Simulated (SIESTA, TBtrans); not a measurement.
# Green-function transport: 3 layers of LiF(001) between ordered CoFe, Fe at both faces (100) leads (relaxed at zero bias, lead layers held), part 4 of 5

Which level of theory is enough for the transmission of 3 layers of LiF(001) between ordered CoFe, Fe at both faces (100) leads (relaxed at zero bias, lead layers held)? The current runs along the third cell vector; the first and last atoms are layers of the leads.

SIESTA 5.4.2 and TBtrans 5.4.2; PBE, numerical atomic orbitals (DZP), PseudoDojo norm-conserving files converted to PSML; other levels are named step by step (the session's first sound run).

So far. Step 3 (The electrode): SIESTA lists orbital radii in bohr. The longest on the lead's atoms, 6.58 bohr, is 3.48 Å, so two such orbitals overlap up to 6.96 Å; the nearest atoms of layers two apart are 10.20 Å apart. The projectors of the pseudopotentials let the Hamiltonian reach a little farther than the overlap. Step 4 (The junction at zero bias, case PBE, DZP, periodic): This run is periodic; the leads' self-energies come in only at the next step.

## Step 5: Transmission at zero bias, case PBE, DZP, periodic

This step: PBE, numerical atomic orbitals (DZP), PseudoDojo norm-conserving files converted to PSML; Hamiltonian of the periodic cell between leads' self-energies (TBtrans 5.4.2).

T(E) comes from the Green function of the saved Hamiltonian with both leads attached, energy by energy.

Contents of TBT.fdf:

```
TS.Voltage 0 eV
TBT.HS DEV.TSHS
%block TBT.k
  18 0 0 0.0
  0 18 0 0.0
  0 0 1 0.0
%endblock TBT.k
%block TBT.Contour.line
  from -1.02 eV to 1.02 eV
  delta 0.04 eV
  method mid-rule
%endblock TBT.Contour.line
TBT.T.Bulk true
TBT.DOS.Gf true
TBT.T.Eig 0
TBT.Elecs.Eta 0.0001 eV
%include DEV.fdf
```

Run with:

```console
OMP_NUM_THREADS=1 mpirun -n 4 tbtrans TBT.fdf > periodic.tbt0.out
```

The log of the run:

```text
[set-up: chosen lines alone; mixer, timer, moment and ruler lines and repeats of a warning are left out throughout]
                           *  WELCOME TO TBtrans  *
reinit: Reading from file TBT.fdf
reinit: System Label: DEV
tbt: Number of transport k-points = 164
tbt: Electronic temperature (reference)             =  300.0000 K
tbt: No applied bias
tbt:           >> Electrodes <<
tbt: >> Left
tbt:   Chemical shift                               =    0.000000 eV
tbt:   Electronic temperature                       =  300.000000 K
tbt:   Electrode self-energy imaginary Eta          =  0.1000E-03 eV
tbt: >> Right
tbt:   Chemical shift                               =    0.000000 eV
tbt:   Electronic temperature                       =  300.000000 K
tbt:   Electrode self-energy imaginary Eta          =  0.1000E-03 eV
ts:              >> TBtrans contour <<
 Left principal cell is perfect!
 Right principal cell is perfect!
Region (11): [A]-device
  [ 7 -- 17 ]
  [ 1 -- 6 ]
  [ 18 -- 23 ]
  [ 14 -- 17 ]
Region (3): [TRI] device region
tbt: [memory] sum of electrode and sparse: 9.821 MB
tbt: Estimated file size of DEV.TBT_UP.nc: 12.231 MB
[...]
Currents (ensure entire Fermi function window):
Left -> Right, V [V] / I [A]:  0.00000     V /  0.00000     A
Left -> Right, V [V] / P [W]:  0.00000     V /  0.00000     W
[...]
tbt: Estimated file size of DEV.TBT_DN.nc: 12.231 MB
[...]
Currents (ensure entire Fermi function window):
Left -> Right, V [V] / I [A]:  0.00000     V /  0.00000     A
Left -> Right, V [V] / P [W]:  0.00000     V /  0.00000     W
```

It took 8.4 min on 4 MPI ranks of Arm Neoverse V2, shared host; peak memory 0.29 GiB.

Numbers from this step:

```yaml
transmission_of_spin_up: 1.67e-4
transmission_of_spin_down: 1.46e-4
open_channels_spin_up: 1.157
open_channels_spin_down: 0.7736
conductance: 5.04e-4 G₀
conductance_per_area: 4.78e11 S/m²
```

Each spin. The transmission by energy, zero at the Fermi level:

```csv
energy (eV),up,down
-1.000,7.4e-5,1.3e-4
-0.920,7.6e-5,1.5e-4
-0.800,1.3e-4,2.1e-4
-0.720,1.4e-4,3.5e-4
-0.600,1.3e-4,4.3e-4
-0.520,1.3e-4,8.7e-4
-0.400,1.3e-4,4.8e-5
-0.320,1.2e-4,7.0e-6
-0.200,1.2e-4,3.0e-5
-0.120,1.5e-4,4.8e-4
-0.040,1.5e-4,0.00249
0.000,1.7e-4,1.5e-4
0.080,0.00658,1.8e-4
0.120,1.4e-4,5.9e-4
0.200,1.4e-4,3.6e-4
0.320,1.5e-4,2.8e-4
0.400,1.7e-4,3.9e-4
0.480,1.5e-4,2.7e-4
0.600,1.8e-4,0.00232
0.720,1.6e-4,6.5e-4
0.800,1.8e-4,0.00282
0.880,1.5e-4,0.00273
0.920,0.00364,0.00238
1.000,1.7e-4,0.00327
```

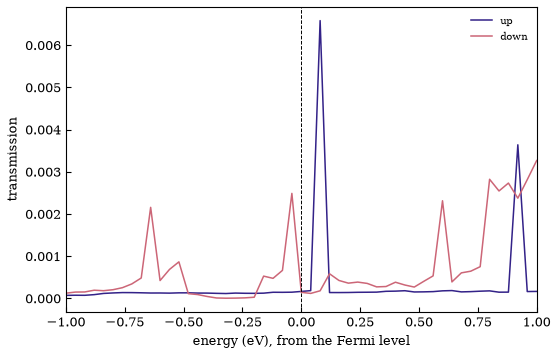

Transmission against energy.

At the mean Fermi level; k in fractions of b1, b2. Transmission by k, spin up, the first 40 of 164 rows:

```
      k1       k2    weight         t
 -0.4444        0  0.006173   4.82e-4
 -0.3889        0  0.006173   2.41e-4
 -0.3333        0  0.006173   4.93e-4
 -0.2778        0  0.006173   3.73e-4
 -0.2222        0  0.006173   6.91e-5
 -0.1667        0  0.006173   4.24e-5
 -0.1111        0  0.006173   4.33e-4
-0.05556        0  0.006173   1.00e-3
       0        0  0.003086  0.001275
     0.5        0  0.003086  2.55e-12
 -0.4444  0.05556  0.006173   2.70e-4
 -0.3889  0.05556  0.006173   3.79e-4
 -0.3333  0.05556  0.006173   4.79e-4
 -0.2778  0.05556  0.006173   3.53e-4
 -0.2222  0.05556  0.006173   7.72e-5
 -0.1667  0.05556  0.006173   2.40e-5
 -0.1111  0.05556  0.006173   3.25e-4
-0.05556  0.05556  0.006173   7.77e-4
       0  0.05556  0.006173   1.00e-3
 0.05556  0.05556  0.006173   7.77e-4
  0.1111  0.05556  0.006173   3.25e-4
  0.1667  0.05556  0.006173   2.40e-5
  0.2222  0.05556  0.006173   7.72e-5
  0.2778  0.05556  0.006173   3.53e-4
  0.3333  0.05556  0.006173   4.79e-4
  0.3889  0.05556  0.006173   3.79e-4
  0.4444  0.05556  0.006173   2.70e-4
     0.5  0.05556  0.006173  0.002918
 -0.4444   0.1111  0.006173   8.97e-5
 -0.3889   0.1111  0.006173   7.67e-5
 -0.3333   0.1111  0.006173   1.83e-4
 -0.2778   0.1111  0.006173   4.19e-5
 -0.2222   0.1111  0.006173   1.07e-4
 -0.1667   0.1111  0.006173   2.34e-7
 -0.1111   0.1111  0.006173   1.13e-4
-0.05556   0.1111  0.006173   3.25e-4
       0   0.1111  0.006173   4.33e-4
 0.05556   0.1111  0.006173   3.25e-4
  0.1111   0.1111  0.006173   1.13e-4
  0.1667   0.1111  0.006173   2.34e-7
```

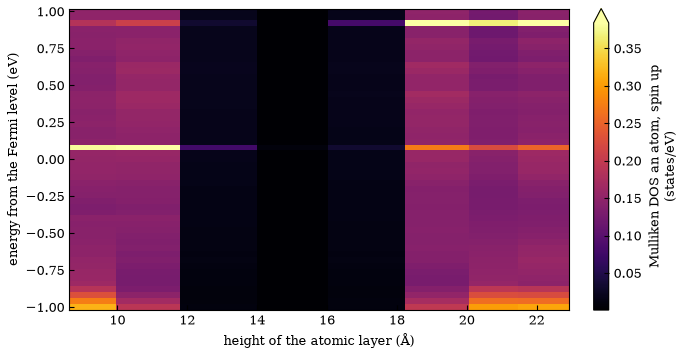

Mulliken DOS an atom, spin up over height of the atomic layer and energy from the Fermi level.

At the mean Fermi level; k in fractions of b1, b2. Transmission by k, spin down, the first 40 of 164 rows:

```csv
k1,k2,weight,t
-0.4444,0,0.006173,7.21e-4
-0.3889,0,0.006173,2.91e-4
-0.3333,0,0.006173,1.05e-5
-0.2778,0,0.006173,2.49e-11
-0.2222,0,0.006173,1.57e-10
-0.1667,0,0.006173,7.91e-4
-0.1111,0,0.006173,9.36e-5
-0.05556,0,0.006173,5.93e-7
0,0,0.003086,2.81e-7
0.5,0,0.003086,7.31e-4
-0.4444,0.05556,0.006173,7.66e-4
-0.3889,0.05556,0.006173,3.09e-4
-0.3333,0.05556,0.006173,1.07e-5
-0.2778,0.05556,0.006173,9.77e-12
-0.2222,0.05556,0.006173,4.56e-11
-0.1667,0.05556,0.006173,9.27e-4
-0.1111,0.05556,0.006173,5.20e-5
-0.05556,0.05556,0.006173,1.80e-7
0,0.05556,0.006173,5.93e-7
0.05556,0.05556,0.006173,1.80e-7
0.1111,0.05556,0.006173,5.20e-5
0.1667,0.05556,0.006173,9.27e-4
0.2222,0.05556,0.006173,4.56e-11
0.2778,0.05556,0.006173,9.77e-12
0.3333,0.05556,0.006173,1.07e-5
0.3889,0.05556,0.006173,3.09e-4
0.4444,0.05556,0.006173,7.66e-4
0.5,0.05556,0.006173,0.001225
-0.4444,0.1111,0.006173,3.68e-5
-0.3889,0.1111,0.006173,2.96e-4
-0.3333,0.1111,0.006173,5.76e-5
-0.2778,0.1111,0.006173,1.22e-11
-0.2222,0.1111,0.006173,2.53e-11
-0.1667,0.1111,0.006173,2.25e-5
-0.1111,0.1111,0.006173,5.93e-8
-0.05556,0.1111,0.006173,5.20e-5
0,0.1111,0.006173,9.36e-5
0.05556,0.1111,0.006173,5.20e-5
0.1111,0.1111,0.006173,5.93e-8
0.1667,0.1111,0.006173,2.25e-5
```

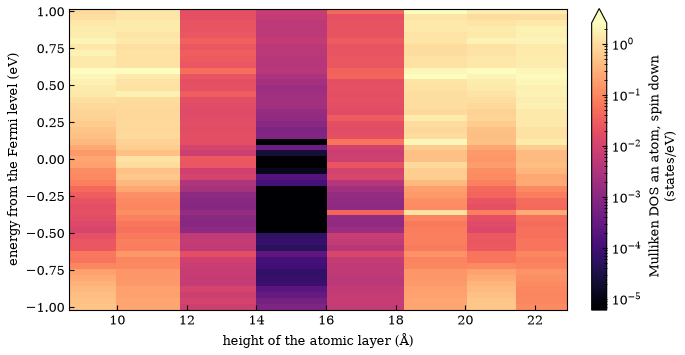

Mulliken DOS an atom, spin down over height of the atomic layer and energy from the Fermi level.

Each spin. The open channels of the lead by energy, zero at the Fermi level:

```csv
energy (eV),up,down
-1.000,1.20,0.986
-0.800,0.928,0.875
-0.600,0.978,0.210
-0.400,1.03,0.222
-0.200,1.07,0.336
0.000,1.16,0.774
0.200,1.14,1.83
0.400,1.24,2.44
0.600,1.23,2.44
0.800,1.23,2.32
1.000,1.23,1.66
```

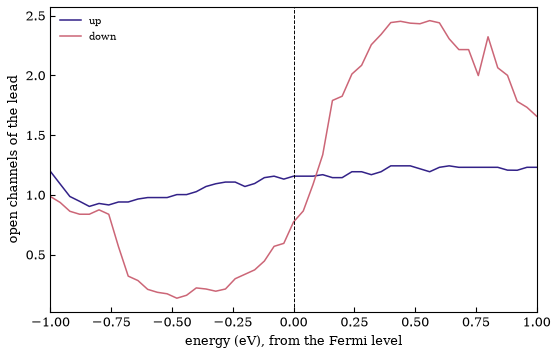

Open channels of the lead against energy.

The density of states has structure finer than the step of the table below, so its rows give means over 0.2 eV, whole bins alone (the curve runs from -1 to 1 eV). Peaks (eV: height): up 0.08: 1.84, 0.92: 1.85; down 0.60: 17.2, 0.80: 8.71.

Each spin; device region. Table of density of states by energy, zero at the Fermi level; means over each step; values in states/eV:

```csv
energy (eV),up,down
-0.8,0.795,0.958
-0.6,0.771,0.370
-0.4,0.747,0.558
-0.2,0.762,0.861
0.0,0.979,2.42
0.2,0.851,4.62
0.4,0.816,6.35
0.6,0.798,9.92
0.8,0.833,7.44
```

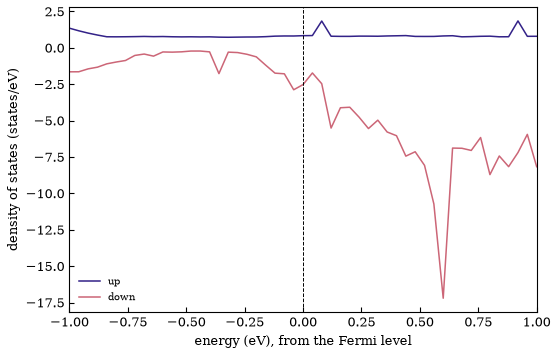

Density of states against energy. Down spins are drawn negative.

The conductance is 5.0e-4 G0. That is a thermal mean; T at the Fermi level itself gives 1.6e-4 G0, and T(E) is not smooth near it. By hand: With G0 = 2e²/h = 77.48 µS, G = 5.0e-4 × 77.48 µS = 0.0390 µS, a resistance of 25.6 MΩ a cell. Per area that is a resistance of 2.09 Ω µm². The largest transmission for spin up lies at k = (0.50, 0.06), 0.0029. The largest transmission for spin down lies at k = (0.50, 0.06), 0.0012.

## Step 6: Self-consistent junction, 0 V, case basis SZP

This step: PBE, numerical atomic orbitals (SZP), PseudoDojo norm-conserving files converted to PSML; periodic run of the junction (SIESTA 5.4.2).

Changed here: basis SZP. A smaller basis is cheaper as a rule and a larger one more complete; the conductance shows what that is worth. The electrode was run again at this level first.

Contents of DEV.fdf:

```
SystemLabel DEV
NumberOfAtoms 23
NumberOfSpecies 4
%block ChemicalSpeciesLabel
  1 27 Co
  2 26 Fe
  3 9 F
  4 3 Li
%endblock ChemicalSpeciesLabel
LatticeConstant 1.0 Ang
%block LatticeVectors
  2.857000 0.000000 0.000000
  0.000000 2.857000 0.000000
  0.000000 0.000000 31.456000
%endblock LatticeVectors
AtomicCoordinatesFormat Ang
%block AtomicCoordinatesAndAtomicSpecies
  0.000000 0.000000 0.714250 1
  1.428500 1.428500 2.142750 2
  0.000000 0.000000 3.571250 1
  1.428500 1.428500 4.999750 2
  0.000000 0.000000 6.428250 1
  1.428500 1.428500 7.856750 2
  0.000000 -0.000000 9.295826 1
  1.428500 1.428500 10.638065 2
  1.428500 1.428500 12.979181 3
  0.000000 0.000000 12.946721 4
  0.000000 -0.000000 15.013864 3
  1.428500 1.428500 15.013384 4
  1.428500 1.428500 17.045002 3
  0.000000 -0.000000 17.081336 4
  1.428500 1.428500 19.386003 2
  -0.000000 -0.000000 20.735069 1
  1.428500 1.428500 22.189020 2
  0.000000 0.000000 23.599250 1
  1.428500 1.428500 25.027750 2
  0.000000 0.000000 26.456250 1
  1.428500 1.428500 27.884750 2
  0.000000 0.000000 29.313250 1
  1.428500 1.428500 30.741750 2
%endblock AtomicCoordinatesAndAtomicSpecies
%block DM.InitSpin
  1 1.80
  2 2.60
  3 1.80
  4 2.60
  5 1.80
  6 2.60
  7 1.80
  8 2.60
  15 2.60
  16 1.80
  17 2.60
  18 1.80
  19 2.60
  20 1.80
  21 2.60
  22 1.80
  23 2.60
%endblock DM.InitSpin
XC.Functional GGA
XC.Authors PBE
PAO.BasisSize SZP
PAO.EnergyShift 0.01 Ry
PAO.SplitNorm 0.15
Mesh.Cutoff 300 Ry
ElectronicTemperature 300 K
Spin polarized
MaxSCFIterations 200
SCF.MustConverge true
SCF.DM.Tolerance 0.0001
SCF.H.Tolerance 0.001 eV
SCF.Mixer.Method Pulay
SCF.Mixer.Weight 0.05
SCF.Mixer.History 10
WriteMullikenPop 1
PAO.Polarization.NonPerturbative true
%block kgrid.MonkhorstPack
  10 0 0 0.0
  0 10 0 0.0
  0 0 2 0.0
%endblock kgrid.MonkhorstPack
%block TS.Elecs
  Left
  Right
%endblock TS.Elecs
%block TS.Elec.Left
  HS ELEC.TSHS
  DM-init bulk
  chemical-potential Left
  semi-inf-direction -A3
  electrode-position 1
  bulk true
  Eta 0.0001 eV
  Out-of-core true
  tbt.Out-of-core false
%endblock TS.Elec.Left
%block TS.Elec.Right
  HS ELEC.TSHS
  DM-init bulk
  chemical-potential Right
  semi-inf-direction +A3
  electrode-position end -1
  bulk true
  Eta 0.0001 eV
  Out-of-core true
  tbt.Out-of-core false
%endblock TS.Elec.Right
%block TS.ChemPots
  Left
  Right
%endblock TS.ChemPots
%block TS.ChemPot.Left
  mu V/2
  contour.eq
    begin
      C-Left
      T-Left
    end
%endblock TS.ChemPot.Left
%block TS.Contour.C-Left
  part circle
  from -120.0 eV + V/2 to -10 kT + V/2
  points 40
  method g-legendre
%endblock TS.Contour.C-Left
%block TS.Contour.T-Left
  part tail
  from prev to inf
  points 10
  method g-fermi
%endblock TS.Contour.T-Left
%block TS.ChemPot.Right
  mu -V/2
  contour.eq
    begin
      C-Right
      T-Right
    end
%endblock TS.ChemPot.Right
%block TS.Contour.C-Right
  part circle
  from -120.0 eV - V/2 to -10 kT - V/2
  points 40
  method g-legendre
%endblock TS.Contour.C-Right
%block TS.Contour.T-Right
  part tail
  from prev to inf
  points 10
  method g-fermi
%endblock TS.Contour.T-Right
TS.Elecs.Neglect.Principal true
TS.Contours.Eq.Pole 2.5 eV
%block TS.Contours.nEq
  neq
%endblock TS.Contours.nEq
%block TS.Contour.nEq.neq
  part line
  from -|V|/2 - 5 kT to |V|/2 + 5 kT
  delta 0.02 eV
  method mid-rule
%endblock TS.Contour.nEq.neq
Diag.ParallelOverK true
SaveElectrostaticPotential true
DM.UseSaveDM true
SolutionMethod diagon
TS.HS.Save true
```

Run with:

```console
OMP_NUM_THREADS=1 mpirun -n 4 siesta DEV.fdf > szp.scf0.out
```

The log of the run:

```text
[...]
initatomlists: Number of atoms, orbitals, and projectors:     23   263   369
siesta: k-grid: Number of k-points = 116
Attempting to read DM from file... Failed...
InitMesh: MESH = 30 x 30 x 360 = 324000
[...]
iscf     Eharris(eV)        E_KS(eV)     FreeEng(eV)     dDmax    Ef(eV) dHmax(eV)
[...]
scf:   34   -66591.631423   -66591.631374   -66591.656020  0.000167 -3.898979  0.001734
   scf:   35   -66591.631394   -66591.631384   -66591.656020  0.000041 -3.898950  0.001324
   scf:   36   -66591.631390   -66591.631387   -66591.656020  0.000030 -3.898956  0.001171
   scf:   37   -66591.631396   -66591.631391   -66591.656021  0.000060 -3.898942  0.000922
[...]
SCF Convergence by DM+H criterion
max |DM_out - DM_in|         :     0.0000595378
max |H_out - H_in|      (eV) :     0.0009216763
SCF cycle converged after 37 iterations
siesta:         Total =  -66591.631391
siesta:         Fermi =      -3.898942
Job completed
```

Run time: 3.1 min. Hardware: 4 MPI ranks; peak memory 1.1 GiB.

This step gave:

* free energy: -66591.6560 eV
* Fermi energy: -3.899 eV
* orbitals: 263

Mulliken moment by atom:

```
atom  Mulliken moment (μB)
 Co1                  1.78
 Fe2                  2.95
 Co3                  1.78
 Fe4                  2.96
 Co5                  1.77
 Fe6                  2.93
 Co7                  1.74
 Fe8                  3.19
  F9                  0.03
Li10                 -0.02
 F11                  0.00
Li12                  0.01
 F13                  0.03
Li14                 -0.02
Fe15                  3.19
Co16                  1.74
Fe17                  2.93
Co18                  1.77
Fe19                  2.96
Co20                  1.78
Fe21                  2.95
Co22                  1.78
Fe23                  2.94
```

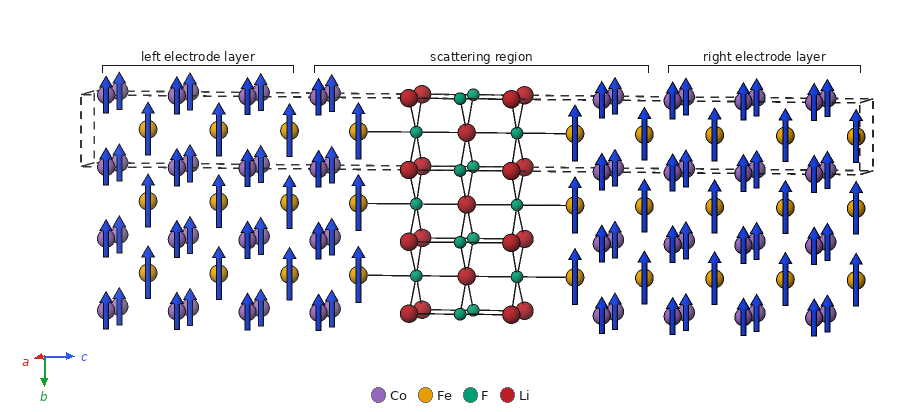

Mulliken moment as arrows, the longest 3.19 μB. Up and down stand for the sign. Arrows give size and sign along the axis of quantisation, drawn up and down the page. 1×3×1 cells are drawn. Some periodic images of atoms are drawn too.

The largest force on an atom between the electrode layers is 0.50 eV/Å.

(Part 4 of 5 ends here.)

[Logs are printed without paths, hosts, clocks, repeated set-up lines and the standing remarks that a program may print on its own settings, such as how far it seeks lower states.]

[Hosts, paths, dates, database ids (printed as entryN), source tags and the programs' standing remarks are cut or masked in the printed files.]

[The hand estimate by Mott's formula is printed only where it lies within 25 % of the full integral.]
